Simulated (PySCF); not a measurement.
# Run report: CH7ClNSi (charge +1), geometry relaxation

- system: CH7ClNSi, charge +1, SMILES C[SiH]([NH3+])Cl
- method: PBE0-D3(BJ)/def2-SVPD geometry optimisation, gas phase (PySCF 2.14.0)

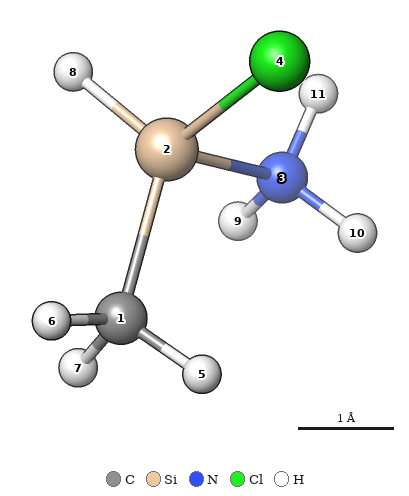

The structure as given in the input (ball-and-stick view, seen at a tilt; atoms are numbered from 1 in the order of the input).

### Input
```
{"job": {"xc": "PBE0", "basis": "def2-SVPD", "d3": "d3bj", "grid": 2, "kind": "geom"}, "charge": 1, "multiplicity": 1}
C      0.786086     0.504557     1.246978
Si    -0.007180    -0.854989     0.210260
N     -0.615035     0.193146    -1.349818
Cl    -1.710428    -1.618543     0.866533
H      0.057054     1.241764     1.583647
H      1.238214     0.088559     2.144821
H      1.578087     1.034637     0.722024
H      0.884616    -1.758163    -0.496862
H      0.158068     0.647437    -1.837283
H     -1.270968     0.922060    -1.065226
H     -1.098514    -0.400466    -2.025073
```

The first line tells a small driver script what to run in PySCF; the rest is the geometry in Å.

Command:
```bash
OMP_NUM_THREADS=1 python <driver script> task.json out
```

### Log
```
step   0  E = -845.92704468  max force = 0.041641
step   1  E = -845.92741885  max force = 0.030953
step   2  E = -845.93081906  max force = 0.012632
step   3  E = -845.93152033  max force = 0.003058
step   4  E = -845.93158100  max force = 0.000781
step   5  E = -845.93158779  max force = 0.000400
optimisation converged
```

### Trajectory as extended XYZ (Å, eV, eV/Å), 6 frames, from step=0 to step=5
```
11
Properties=species:S:1:pos:R:3:forces:R:3 step=0 energy=-23018.84736
C     0.7861    0.5046    1.2470   -0.5217  -0.7437  -0.2658
Si   -0.0072   -0.8550    0.2103    1.0781   2.1413  -0.4040
N    -0.6150    0.1931   -1.3498    0.0732  -0.4649   0.5721
Cl   -1.7104   -1.6185    0.8665   -0.9052  -0.5125   0.3981
H     0.0570    1.2418    1.5837   -0.3600   0.1740   0.0585
H     1.2382    0.0886    2.1448    0.1553  -0.2718   0.3536
H     1.5781    1.0346    0.7220    0.3097   0.0644  -0.4077
H     0.8846   -1.7582   -0.4969    0.2215  -0.5069  -0.1071
H     0.1581    0.6474   -1.8373    0.1157   0.0553  -0.0610
H    -1.2710    0.9221   -1.0652   -0.0893   0.1073  -0.0037
H    -1.0985   -0.4005   -2.0251   -0.0775  -0.0426  -0.1330
11
Properties=species:S:1:pos:R:3:forces:R:3 step=1 energy=-23018.85754
C     0.7838   -0.0761    1.3789    0.0357   0.5804  -0.4181
Si   -0.0776   -0.6946   -0.1372    0.2829  -1.4054   1.5917
N    -0.5315    0.7042   -1.2421   -0.2775   0.6295  -0.6201
Cl   -1.8901   -1.4979    0.3808    0.0304   0.1253  -0.3177
H     0.1414    0.6367    1.9207    0.0566   0.0100   0.0044
H     1.0637   -0.8671    2.0882   -0.1209  -0.2140  -0.1950
H     1.7122    0.4379    1.0791    0.0374   0.0546   0.1282
H     0.7080   -1.5947   -1.0069   -0.0817   0.1073  -0.2114
H     0.2851    1.2021   -1.6159   -0.0139   0.0390  -0.0080
H    -1.1372    1.4006   -0.7915    0.0242   0.0024   0.0313
H    -1.0580    0.3476   -2.0511    0.0269   0.0711   0.0147
11
Properties=species:S:1:pos:R:3:forces:R:3 step=2 energy=-23018.95006
C     0.7992   -0.0535    1.3698   -0.0940   0.3440  -0.1325
Si   -0.0840   -0.7367   -0.0937    0.0838  -0.6496   0.5316
N    -0.5348    0.7023   -1.2208   -0.0687   0.2653  -0.3532
Cl   -1.9354   -1.5236    0.2767    0.1166   0.1141  -0.0373
H     0.1688    0.6720    1.9077    0.0286  -0.0257   0.0442
H     1.0773   -0.8474    2.0765   -0.0486  -0.1086  -0.0480
H     1.7271    0.4545    1.0567   -0.0134  -0.0408   0.0140
H     0.6938   -1.6277   -0.9812   -0.0339   0.1005  -0.1192
H     0.2845    1.2048   -1.5829   -0.0345   0.0086   0.0314
H    -1.1423    1.3948   -0.7668    0.0438  -0.0384   0.0282
H    -1.0543    0.3591   -2.0389    0.0202   0.0305   0.0407
11
Properties=species:S:1:pos:R:3:forces:R:3 step=3 energy=-23018.96915
C     0.7906   -0.0436    1.3684    0.0467   0.1573  -0.0291
Si   -0.0709   -0.7614   -0.0821   -0.1122  -0.1001   0.0543
N    -0.5293    0.7037   -1.2286    0.0076  -0.0118  -0.0753
Cl   -1.9230   -1.5218    0.3047    0.0332   0.0266  -0.0336
H     0.1592    0.6746    1.9136   -0.0114  -0.0469   0.0008
H     1.0611   -0.8535    2.0619    0.0073  -0.0173   0.0194
H     1.7201    0.4625    1.0614    0.0185  -0.0366   0.0224
H     0.6901   -1.6334   -1.0025   -0.0004   0.0549  -0.0208
H     0.2869    1.2098   -1.5899   -0.0066  -0.0105   0.0256
H    -1.1290    1.3916   -0.7600    0.0145  -0.0199   0.0262
H    -1.0559    0.3703   -2.0439    0.0027   0.0044   0.0102
11
Properties=species:S:1:pos:R:3:forces:R:3 step=4 energy=-23018.97080
C     0.7928   -0.0377    1.3679    0.0086   0.0211  -0.0175
Si   -0.0751   -0.7650   -0.0778   -0.0401  -0.0136  -0.0008
N    -0.5290    0.6986   -1.2279   -0.0022  -0.0030  -0.0181
Cl   -1.9300   -1.5209    0.2932    0.0183   0.0071   0.0062
H     0.1605    0.6764    1.9158   -0.0130  -0.0132   0.0045
H     1.0642   -0.8485    2.0617    0.0015   0.0040   0.0099
H     1.7241    0.4639    1.0608    0.0057  -0.0172   0.0007
H     0.6854   -1.6247   -1.0082    0.0178   0.0071   0.0003
H     0.2890    1.2042   -1.5840    0.0053   0.0004   0.0082
H    -1.1269    1.3841   -0.7546   -0.0009   0.0043   0.0051
H    -1.0552    0.3680   -2.0440   -0.0010   0.0031   0.0015
11
Properties=species:S:1:pos:R:3:forces:R:3 step=5 energy=-23018.97098
C     0.7925   -0.0374    1.3668    0.0066   0.0029  -0.0073
Si   -0.0756   -0.7657   -0.0781   -0.0206  -0.0019  -0.0063
N    -0.5292    0.6985   -1.2287   -0.0034  -0.0038   0.0017
Cl   -1.9294   -1.5204    0.2973    0.0102   0.0008   0.0012
H     0.1582    0.6750    1.9147   -0.0041  -0.0020   0.0022
H     1.0635   -0.8476    2.0617   -0.0020   0.0025   0.0035
H     1.7249    0.4625    1.0607    0.0009  -0.0052   0.0006
H     0.6873   -1.6233   -1.0088    0.0084   0.0027   0.0019
H     0.2898    1.2037   -1.5828    0.0030  -0.0005   0.0032
H    -1.1264    1.3840   -0.7542    0.0005   0.0017  -0.0001
H    -1.0555    0.3695   -2.0454    0.0006   0.0029  -0.0007
```

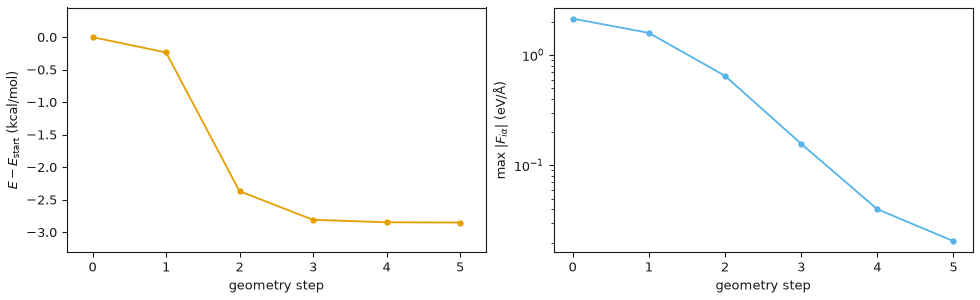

Progress of the relaxation, step by step (steps are counted from 0).

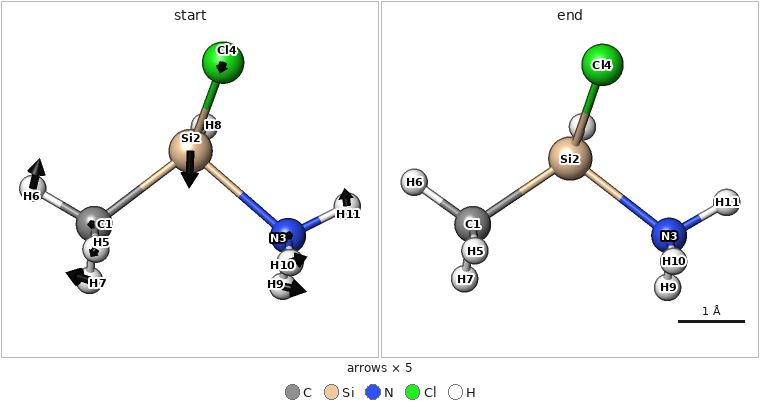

Before (left) and after (right) the relaxation, at one scale (ball-and-stick view, seen on its broad side). The black arrows give the displacements, magnified 5 times. Si2 moves most after the best rigid fit: 0.12 Å. By element the largest moves are Si 0.12 Å, H 0.10 Å, Cl 0.04 Å, C 0.02 Å, N 0.02 Å. Distances before and after: Si2–N3 1.975 → 1.917 Å, Si2–Cl4 1.979 → 2.036 Å, C1–Si2 1.885 → 1.836 Å, Si2–H8 1.453 → 1.478 Å. Among the angles that change: C1–Si2–N3 100.4° → 106.3°, Cl4–Si2–H8 116.7° → 111.8°, N3–Si2–H8 97.7° → 100.8°. The energy falls by 2.85 kcal/mol in 5 geometry steps. The largest force component goes from 2.1 to 0.021 eV/Å. (Atoms are counted from 1 in the order of the input.)

### Results in brief

| quantity | value |
| --- | --- |
| outcome | converged |
| total energy | −845.931588 hartree |
| point group | C1 |
| hardware | 1 CPU thread, shared host |
| wall time | 1.9 min |
| peak memory | 0.58 GiB |

Hardware: one thread of AMD EPYC 7571. The machine was shared with other jobs.
